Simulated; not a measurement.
**BH2ClO: molecular dynamics (part 1 of 3)**

BH2ClO, computed with RKS PBE-D4/def2-mTZVP.

It belongs to a series of runs on one base structure; here: dynamics from the highest image of the converged band.

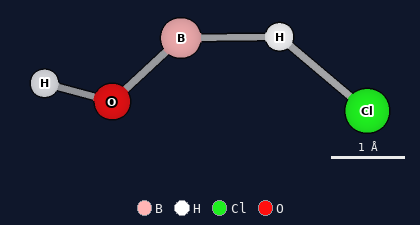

Fig. 1: The structure as given in the input (ball-and-stick view, seen on its broad side).

### Input
```yaml
crystal:
  periodic: [false, false, false]
  atoms:
    - { symbol: B, position_ang: [-0.456845, -0.122816, 0.448693] }
    - { symbol: H, position_ang: [0.820089, 0.100049, 0.899624] }
    - { symbol: Cl, position_ang: [2.312588, 0.12552, 0.336122] }
    - { symbol: O, position_ang: [-1.046127, -0.421855, -0.668901] }
    - { symbol: H, position_ang: [-2.014805, -0.527599, -0.735038] }
basis:
  gaussian: { orbitals: def2-mTZVP }
hamiltonian:
  xc: pbe
  dispersion: d4
md:
  timestep: 0.5
  n_steps: 200
  ensemble: nve
  temperature: 100.0
  initial_velocities: maxwell_boltzmann
  seed: 10642
```

Run on 1 thread of Intel Xeon (Granite Rapids), 32 GiB of memory available, shared host.

Command:
```bash
dft run input.yaml --threads 1 --pin off --max-ram 2048MiB --backend cpu --events-out ev --progress --plain --runs-dir out
```

### The program's output
```
Engine: dft, x86_64-unknown-linux-gnu
Functional definition: PBE
  parameter kappa = 0.804
  parameter beta = 0.06672455060314922
  exchange = pbe_x(kappa = kappa, mu = beta*pi^2/3)
  correlation = pbe_c(beta = beta)
643 factors; their error is unknown
mean field evaluation 1: about -15265.1680 eV, gradient 5.5e1 eV
mean field evaluation 2: about -15239.5581 eV, gradient 1.2e2 eV
mean field evaluation 4: about -15270.2230 eV, gradient 4.9e0 eV
mean field evaluation 8: about -15270.2955 eV, gradient 5.3e-2 eV
mean field evaluation 16: about -15270.2813 eV, gradient 4.4e-5 eV
mean field -15270.28130106 eV, -561.1724872456 hartree, gradient 4.4e-5 eV, S^2 0.000000; 0 other end points of the search recorded, 0 dependent functions left out
the calculation of the forces begins
reference -15270.28133641 eV, -561.1724885445 hartree; 16, 16 occupied and 55, 55 virtual orbitals, 643 factors
md step     0: t =     0.00 fs  T =   100.0 K  F+E_penalty+E_count = -15270.34433025 eV  E_kin = 0.038778 eV  conserved = -15270.30555225 eV  (26 SCF iters)
these checks for a lower state are left out or cut short: starts, cluster_reference, orbital_swaps, neighbouring_geometries, increment
643 factors; their error is unknown
mean field -15270.27877018 eV, -561.1723942376 hartree, gradient 8.8e-6 eV, S^2 0.000000; 0 other end points of the search recorded, 0 dependent functions left out
the calculation of the forces begins
reference -15270.27880551 eV, -561.1723955358 hartree; 16, 16 occupied and 55, 55 virtual orbitals, 643 factors
md step     1: t =     0.50 fs  T =    93.8 K  F+E_penalty+E_count = -15270.34189469 eV  E_kin = 0.036390 eV  conserved = -15270.30550505 eV  (31 SCF iters)
[... from here on the SCF iterations and repeated set-up lines of each step are left out, up to the last step ...]
md step     2: t =     1.00 fs  T =    77.6 K  F+E_penalty+E_count = -15270.33541219 eV  E_kin = 0.030093 eV  conserved = -15270.30531934 eV  (31 SCF iters)
md step     3: t =     1.50 fs  T =    58.7 K  F+E_penalty+E_count = -15270.32783633 eV  E_kin = 0.022753 eV  conserved = -15270.30508304 eV  (32 SCF iters)
md step     4: t =     2.00 fs  T =    46.1 K  F+E_penalty+E_count = -15270.32282817 eV  E_kin = 0.017893 eV  conserved = -15270.30493473 eV  (32 SCF iters)
md step     5: t =     2.50 fs  T =    45.6 K  F+E_penalty+E_count = -15270.32266067 eV  E_kin = 0.017692 eV  conserved = -15270.30496889 eV  (24 SCF iters)
md step     6: t =     3.00 fs  T =    55.9 K  F+E_penalty+E_count = -15270.32681710 eV  E_kin = 0.021658 eV  conserved = -15270.30515957 eV  (32 SCF iters)
md step     7: t =     3.50 fs  T =    69.6 K  F+E_penalty+E_count = -15270.33237380 eV  E_kin = 0.026991 eV  conserved = -15270.30538233 eV  (32 SCF iters)
md step     8: t =     4.00 fs  T =    78.3 K  F+E_penalty+E_count = -15270.33585923 eV  E_kin = 0.030349 eV  conserved = -15270.30550983 eV  (31 SCF iters)
md step     9: t =     4.50 fs  T =    76.6 K  F+E_penalty+E_count = -15270.33520066 eV  E_kin = 0.029711 eV  conserved = -15270.30548971 eV  (31 SCF iters)
md step    10: t =     5.00 fs  T =    65.1 K  F+E_penalty+E_count = -15270.33058372 eV  E_kin = 0.025231 eV  conserved = -15270.30535234 eV  (31 SCF iters)
md step    11: t =     5.50 fs  T =    48.7 K  F+E_penalty+E_count = -15270.32404795 eV  E_kin = 0.018877 eV  conserved = -15270.30517122 eV  (31 SCF iters)
md step    12: t =     6.00 fs  T =    34.4 K  F+E_penalty+E_count = -15270.31837330 eV  E_kin = 0.013353 eV  conserved = -15270.30502061 eV  (32 SCF iters)
md step    13: t =     6.50 fs  T =    28.3 K  F+E_penalty+E_count = -15270.31590714 eV  E_kin = 0.010955 eV  conserved = -15270.30495187 eV  (23 SCF iters)
md step    14: t =     7.00 fs  T =    32.9 K  F+E_penalty+E_count = -15270.31772850 eV  E_kin = 0.012742 eV  conserved = -15270.30498635 eV  (23 SCF iters)
md step    15: t =     7.50 fs  T =    46.9 K  F+E_penalty+E_count = -15270.32329448 eV  E_kin = 0.018180 eV  conserved = -15270.30511464 eV  (32 SCF iters)
md step    16: t =     8.00 fs  T =    65.2 K  F+E_penalty+E_count = -15270.33059586 eV  E_kin = 0.025299 eV  conserved = -15270.30529688 eV  (32 SCF iters)
md step    17: t =     8.50 fs  T =    80.8 K  F+E_penalty+E_count = -15270.33681163 eV  E_kin = 0.031346 eV  conserved = -15270.30546611 eV  (27 SCF iters)
md step    18: t =     9.00 fs  T =    87.3 K  F+E_penalty+E_count = -15270.33938115 eV  E_kin = 0.033837 eV  conserved = -15270.30554391 eV  (32 SCF iters)
md step    19: t =     9.50 fs  T =    81.8 K  F+E_penalty+E_count = -15270.33721546 eV  E_kin = 0.031739 eV  conserved = -15270.30547607 eV  (31 SCF iters)
md step    20: t =    10.00 fs  T =    67.6 K  F+E_penalty+E_count = -15270.33148501 eV  E_kin = 0.026207 eV  conserved = -15270.30527761 eV  (32 SCF iters)
md step    21: t =    10.50 fs  T =    52.3 K  F+E_penalty+E_count = -15270.32532109 eV  E_kin = 0.020270 eV  conserved = -15270.30505061 eV  (32 SCF iters)
md step    22: t =    11.00 fs  T =    44.6 K  F+E_penalty+E_count = -15270.32222593 eV  E_kin = 0.017292 eV  conserved = -15270.30493421 eV  (32 SCF iters)
md step    23: t =    11.50 fs  T =    48.9 K  F+E_penalty+E_count = -15270.32397856 eV  E_kin = 0.018974 eV  conserved = -15270.30500486 eV  (32 SCF iters)
md step    24: t =    12.00 fs  T =    62.6 K  F+E_penalty+E_count = -15270.32949971 eV  E_kin = 0.024285 eV  conserved = -15270.30521433 eV  (32 SCF iters)
md step    25: t =    12.50 fs  T =    77.7 K  F+E_penalty+E_count = -15270.33556581 eV  E_kin = 0.030136 eV  conserved = -15270.30542973 eV  (32 SCF iters)
md step    26: t =    13.00 fs  T =    85.8 K  F+E_penalty+E_count = -15270.33879861 eV  E_kin = 0.033265 eV  conserved = -15270.30553335 eV  (32 SCF iters)
md step    27: t =    13.50 fs  T =    82.5 K  F+E_penalty+E_count = -15270.33747831 eV  E_kin = 0.031989 eV  conserved = -15270.30548886 eV  (32 SCF iters)
md step    28: t =    14.00 fs  T =    69.2 K  F+E_penalty+E_count = -15270.33216397 eV  E_kin = 0.026827 eV  conserved = -15270.30533731 eV  (32 SCF iters)
md step    29: t =    14.50 fs  T =    51.5 K  F+E_penalty+E_count = -15270.32512072 eV  E_kin = 0.019966 eV  conserved = -15270.30515429 eV  (32 SCF iters)
md step    30: t =    15.00 fs  T =    36.5 K  F+E_penalty+E_count = -15270.31916665 eV  E_kin = 0.014156 eV  conserved = -15270.30501035 eV  (32 SCF iters)
md step    31: t =    15.50 fs  T =    29.9 K  F+E_penalty+E_count = -15270.31655102 eV  E_kin = 0.011600 eV  conserved = -15270.30495140 eV  (23 SCF iters)
md step    32: t =    16.00 fs  T =    34.1 K  F+E_penalty+E_count = -15270.31820122 eV  E_kin = 0.013207 eV  conserved = -15270.30499413 eV  (23 SCF iters)
md step    33: t =    16.50 fs  T =    47.2 K  F+E_penalty+E_count = -15270.32344598 eV  E_kin = 0.018320 eV  conserved = -15270.30512559 eV  (32 SCF iters)
md step    34: t =    17.00 fs  T =    64.3 K  F+E_penalty+E_count = -15270.33023077 eV  E_kin = 0.024927 eV  conserved = -15270.30530343 eV  (31 SCF iters)
md step    35: t =    17.50 fs  T =    78.3 K  F+E_penalty+E_count = -15270.33581155 eV  E_kin = 0.030352 eV  conserved = -15270.30546000 eV  (27 SCF iters)
md step    36: t =    18.00 fs  T =    83.3 K  F+E_penalty+E_count = -15270.33783494 eV  E_kin = 0.032315 eV  conserved = -15270.30551951 eV  (30 SCF iters)
md step    37: t =    18.50 fs  T =    77.5 K  F+E_penalty+E_count = -15270.33550357 eV  E_kin = 0.030069 eV  conserved = -15270.30543465 eV  (30 SCF iters)
md step    38: t =    19.00 fs  T =    64.5 K  F+E_penalty+E_count = -15270.33025013 eV  E_kin = 0.025020 eV  conserved = -15270.30523055 eV  (30 SCF iters)
md step    39: t =    19.50 fs  T =    52.3 K  F+E_penalty+E_count = -15270.32528665 eV  E_kin = 0.020271 eV  conserved = -15270.30501585 eV  (30 SCF iters)
md step    40: t =    20.00 fs  T =    49.0 K  F+E_penalty+E_count = -15270.32392165 eV  E_kin = 0.018996 eV  conserved = -15270.30492575 eV  (30 SCF iters)
md step    41: t =    20.50 fs  T =    58.0 K  F+E_penalty+E_count = -15270.32753032 eV  E_kin = 0.022507 eV  conserved = -15270.30502301 eV  (30 SCF iters)
md step    42: t =    21.00 fs  T =    75.8 K  F+E_penalty+E_count = -15270.33462472 eV  E_kin = 0.029378 eV  conserved = -15270.30524629 eV  (30 SCF iters)
md step    43: t =    21.50 fs  T =    93.6 K  F+E_penalty+E_count = -15270.34176359 eV  E_kin = 0.036304 eV  conserved = -15270.30545997 eV  (30 SCF iters)
md step    44: t =    22.00 fs  T =   103.2 K  F+E_penalty+E_count = -15270.34558857 eV  E_kin = 0.040035 eV  conserved = -15270.30555327 eV  (30 SCF iters)
md step    45: t =    22.50 fs  T =   100.7 K  F+E_penalty+E_count = -15270.34453798 eV  E_kin = 0.039039 eV  conserved = -15270.30549889 eV  (30 SCF iters)
md step    46: t =    23.00 fs  T =    87.6 K  F+E_penalty+E_count = -15270.33933046 eV  E_kin = 0.033987 eV  conserved = -15270.30534313 eV  (30 SCF iters)
md step    47: t =    23.50 fs  T =    70.0 K  F+E_penalty+E_count = -15270.33230736 eV  E_kin = 0.027145 eV  conserved = -15270.30516211 eV  (30 SCF iters)
md step    48: t =    24.00 fs  T =    54.8 K  F+E_penalty+E_count = -15270.32626403 eV  E_kin = 0.021240 eV  conserved = -15270.30502429 eV  (30 SCF iters)
md step    49: t =    24.50 fs  T =    47.4 K  F+E_penalty+E_count = -15270.32335591 eV  E_kin = 0.018383 eV  conserved = -15270.30497319 eV  (30 SCF iters)
md step    50: t =    25.00 fs  T =    49.9 K  F+E_penalty+E_count = -15270.32438719 eV  E_kin = 0.019364 eV  conserved = -15270.30502274 eV  (30 SCF iters)
md step    51: t =    25.50 fs  T =    60.4 K  F+E_penalty+E_count = -15270.32858012 eV  E_kin = 0.023423 eV  conserved = -15270.30515703 eV  (30 SCF iters)
md step    52: t =    26.00 fs  T =    73.5 K  F+E_penalty+E_count = -15270.33383911 eV  E_kin = 0.028508 eV  conserved = -15270.30533063 eV  (30 SCF iters)
md step    53: t =    26.50 fs  T =    82.6 K  F+E_penalty+E_count = -15270.33749303 eV  E_kin = 0.032019 eV  conserved = -15270.30547379 eV  (27 SCF iters)
md step    54: t =    27.00 fs  T =    82.2 K  F+E_penalty+E_count = -15270.33740516 eV  E_kin = 0.031893 eV  conserved = -15270.30551183 eV  (30 SCF iters)
md step    55: t =    27.50 fs  T =    71.5 K  F+E_penalty+E_count = -15270.33311400 eV  E_kin = 0.027710 eV  conserved = -15270.30540424 eV  (30 SCF iters)
md step    56: t =    28.00 fs  T =    54.7 K  F+E_penalty+E_count = -15270.32639826 eV  E_kin = 0.021211 eV  conserved = -15270.30518721 eV  (31 SCF iters)
md step    57: t =    28.50 fs  T =    40.4 K  F+E_penalty+E_count = -15270.32065974 eV  E_kin = 0.015682 eV  conserved = -15270.30497740 eV  (30 SCF iters)
md step    58: t =    29.00 fs  T =    36.7 K  F+E_penalty+E_count = -15270.31912654 eV  E_kin = 0.014220 eV  conserved = -15270.30490654 eV  (23 SCF iters)
md step    59: t =    29.50 fs  T =    46.0 K  F+E_penalty+E_count = -15270.32287974 eV  E_kin = 0.017857 eV  conserved = -15270.30502302 eV  (23 SCF iters)
md step    60: t =    30.00 fs  T =    64.2 K  F+E_penalty+E_count = -15270.33013558 eV  E_kin = 0.024883 eV  conserved = -15270.30525219 eV  (31 SCF iters)
md step    61: t =    30.50 fs  T =    82.3 K  F+E_penalty+E_count = -15270.33735251 eV  E_kin = 0.031896 eV  conserved = -15270.30545684 eV  (31 SCF iters)
md step    62: t =    31.00 fs  T =    92.2 K  F+E_penalty+E_count = -15270.34129483 eV  E_kin = 0.035759 eV  conserved = -15270.30553552 eV  (30 SCF iters)
md step    63: t =    31.50 fs  T =    90.6 K  F+E_penalty+E_count = -15270.34061492 eV  E_kin = 0.035143 eV  conserved = -15270.30547147 eV  (29 SCF iters)
md step    64: t =    32.00 fs  T =    79.6 K  F+E_penalty+E_count = -15270.33617750 eV  E_kin = 0.030861 eV  conserved = -15270.30531613 eV  (29 SCF iters)
md step    65: t =    32.50 fs  T =    64.9 K  F+E_penalty+E_count = -15270.33031841 eV  E_kin = 0.025174 eV  conserved = -15270.30514462 eV  (30 SCF iters)
md step    66: t =    33.00 fs  T =    53.3 K  F+E_penalty+E_count = -15270.32568487 eV  E_kin = 0.020664 eV  conserved = -15270.30502134 eV  (32 SCF iters)
md step    67: t =    33.50 fs  T =    49.6 K  F+E_penalty+E_count = -15270.32420421 eV  E_kin = 0.019219 eV  conserved = -15270.30498493 eV  (24 SCF iters)
md step    68: t =    34.00 fs  T =    55.2 K  F+E_penalty+E_count = -15270.32644855 eV  E_kin = 0.021403 eV  conserved = -15270.30504538 eV  (30 SCF iters)
md step    69: t =    34.50 fs  T =    67.8 K  F+E_penalty+E_count = -15270.33146703 eV  E_kin = 0.026283 eV  conserved = -15270.30518439 eV  (29 SCF iters)
md step    70: t =    35.00 fs  T =    81.8 K  F+E_penalty+E_count = -15270.33708925 eV  E_kin = 0.031733 eV  conserved = -15270.30535585 eV  (30 SCF iters)
md step    71: t =    35.50 fs  T =    90.7 K  F+E_penalty+E_count = -15270.34067827 eV  E_kin = 0.035187 eV  conserved = -15270.30549121 eV  (30 SCF iters)
md step    72: t =    36.00 fs  T =    89.5 K  F+E_penalty+E_count = -15270.34021849 eV  E_kin = 0.034699 eV  conserved = -15270.30551931 eV  (27 SCF iters)
md step    73: t =    36.50 fs  T =    77.4 K  F+E_penalty+E_count = -15270.33540157 eV  E_kin = 0.029997 eV  conserved = -15270.30540410 eV  (30 SCF iters)
md step    74: t =    37.00 fs  T =    59.2 K  F+E_penalty+E_count = -15270.32812254 eV  E_kin = 0.022938 eV  conserved = -15270.30518487 eV  (30 SCF iters)
md step    75: t =    37.50 fs  T =    43.4 K  F+E_penalty+E_count = -15270.32181753 eV  E_kin = 0.016840 eV  conserved = -15270.30497734 eV  (30 SCF iters)
md step    76: t =    38.00 fs  T =    38.1 K  F+E_penalty+E_count = -15270.31968249 eV  E_kin = 0.014774 eV  conserved = -15270.30490861 eV  (23 SCF iters)
md step    77: t =    38.50 fs  T =    45.8 K  F+E_penalty+E_count = -15270.32276903 eV  E_kin = 0.017746 eV  conserved = -15270.30502273 eV  (23 SCF iters)
md step    78: t =    39.00 fs  T =    62.1 K  F+E_penalty+E_count = -15270.32933076 eV  E_kin = 0.024086 eV  conserved = -15270.30524498 eV  (30 SCF iters)
md step    79: t =    39.50 fs  T =    78.6 K  F+E_penalty+E_count = -15270.33593301 eV  E_kin = 0.030491 eV  conserved = -15270.30544190 eV  (30 SCF iters)
md step    80: t =    40.00 fs  T =    87.5 K  F+E_penalty+E_count = -15270.33946337 eV  E_kin = 0.033948 eV  conserved = -15270.30551552 eV  (30 SCF iters)
md step    81: t =    40.50 fs  T =    85.6 K  F+E_penalty+E_count = -15270.33865847 eV  E_kin = 0.033208 eV  conserved = -15270.30545045 eV  (30 SCF iters)
md step    82: t =    41.00 fs  T =    75.1 K  F+E_penalty+E_count = -15270.33440693 eV  E_kin = 0.029110 eV  conserved = -15270.30529706 eV  (30 SCF iters)
md step    83: t =    41.50 fs  T =    61.6 K  F+E_penalty+E_count = -15270.32902042 eV  E_kin = 0.023891 eV  conserved = -15270.30512901 eV  (32 SCF iters)
md step    84: t =    42.00 fs  T =    51.8 K  F+E_penalty+E_count = -15270.32509596 eV  E_kin = 0.020086 eV  conserved = -15270.30500976 eV  (31 SCF iters)
md step    85: t =    42.50 fs  T =    50.3 K  F+E_penalty+E_count = -15270.32449933 eV  E_kin = 0.019522 eV  conserved = -15270.30497782 eV  (23 SCF iters)
md step    86: t =    43.00 fs  T =    58.5 K  F+E_penalty+E_count = -15270.32773254 eV  E_kin = 0.022689 eV  conserved = -15270.30504350 eV  (31 SCF iters)
md step    87: t =    43.50 fs  T =    73.7 K  F+E_penalty+E_count = -15270.33376286 eV  E_kin = 0.028574 eV  conserved = -15270.30518861 eV  (32 SCF iters)
md step    88: t =    44.00 fs  T =    90.2 K  F+E_penalty+E_count = -15270.34032597 eV  E_kin = 0.034959 eV  conserved = -15270.30536651 eV  (31 SCF iters)
md step    89: t =    44.50 fs  T =   101.0 K  F+E_penalty+E_count = -15270.34468898 eV  E_kin = 0.039182 eV  conserved = -15270.30550712 eV  (30 SCF iters)
md step    90: t =    45.00 fs  T =   101.2 K  F+E_penalty+E_count = -15270.34476176 eV  E_kin = 0.039224 eV  conserved = -15270.30553735 eV  (30 SCF iters)
md step    91: t =    45.50 fs  T =    89.7 K  F+E_penalty+E_count = -15270.34021043 eV  E_kin = 0.034790 eV  conserved = -15270.30542033 eV  (27 SCF iters)
md step    92: t =    46.00 fs  T =    71.6 K  F+E_penalty+E_count = -15270.33296290 eV  E_kin = 0.027766 eV  conserved = -15270.30519710 eV  (32 SCF iters)
md step    93: t =    46.50 fs  T =    55.5 K  F+E_penalty+E_count = -15270.32651758 eV  E_kin = 0.021530 eV  conserved = -15270.30498737 eV  (30 SCF iters)
md step    94: t =    47.00 fs  T =    49.5 K  F+E_penalty+E_count = -15270.32410375 eV  E_kin = 0.019183 eV  conserved = -15270.30492101 eV  (31 SCF iters)
md step    95: t =    47.50 fs  T =    56.0 K  F+E_penalty+E_count = -15270.32673906 eV  E_kin = 0.021699 eV  conserved = -15270.30504006 eV  (25 SCF iters)
md step    96: t =    48.00 fs  T =    70.5 K  F+E_penalty+E_count = -15270.33260516 eV  E_kin = 0.027341 eV  conserved = -15270.30526445 eV  (31 SCF iters)
md step    97: t =    48.50 fs  T =    84.5 K  F+E_penalty+E_count = -15270.33823794 eV  E_kin = 0.032781 eV  conserved = -15270.30545647 eV  (30 SCF iters)
md step    98: t =    49.00 fs  T =    90.5 K  F+E_penalty+E_count = -15270.34060217 eV  E_kin = 0.035084 eV  conserved = -15270.30551856 eV  (30 SCF iters)
md step    99: t =    49.50 fs  T =    85.6 K  F+E_penalty+E_count = -15270.33861413 eV  E_kin = 0.033175 eV  conserved = -15270.30543951 eV  (30 SCF iters)
md step   100: t =    50.00 fs  T =    72.5 K  F+E_penalty+E_count = -15270.33338100 eV  E_kin = 0.028106 eV  conserved = -15270.30527485 eV  (30 SCF iters)
md step   101: t =    50.50 fs  T =    57.5 K  F+E_penalty+E_count = -15270.32739257 eV  E_kin = 0.022291 eV  conserved = -15270.30510178 eV  (30 SCF iters)
md step   102: t =    51.00 fs  T =    47.3 K  F+E_penalty+E_count = -15270.32332615 eV  E_kin = 0.018341 eV  conserved = -15270.30498502 eV  (31 SCF iters)
md step   103: t =    51.50 fs  T =    46.5 K  F+E_penalty+E_count = -15270.32300870 eV  E_kin = 0.018047 eV  conserved = -15270.30496213 eV  (23 SCF iters)
md step   104: t =    52.00 fs  T =    56.1 K  F+E_penalty+E_count = -15270.32679969 eV  E_kin = 0.021759 eV  conserved = -15270.30504053 eV  (32 SCF iters)
md step   105: t =    52.50 fs  T =    72.9 K  F+E_penalty+E_count = -15270.33346710 eV  E_kin = 0.028270 eV  conserved = -15270.30519760 eV  (31 SCF iters)
md step   106: t =    53.00 fs  T =    90.7 K  F+E_penalty+E_count = -15270.34056264 eV  E_kin = 0.035181 eV  conserved = -15270.30538127 eV  (30 SCF iters)
md step   107: t =    53.50 fs  T =   102.5 K  F+E_penalty+E_count = -15270.34526754 eV  E_kin = 0.039750 eV  conserved = -15270.30551753 eV  (30 SCF iters)
md step   108: t =    54.00 fs  T =   103.2 K  F+E_penalty+E_count = -15270.34556145 eV  E_kin = 0.040027 eV  conserved = -15270.30553399 eV  (30 SCF iters)
```

Time and hardware: the PBE-D4/def2-mTZVP dynamics run behind this (5 atoms in its input) needed 2.7 min on one thread of Intel Xeon 6975P-C (Granite Rapids). The machine was shared, so the time is rough. The program was a development build.
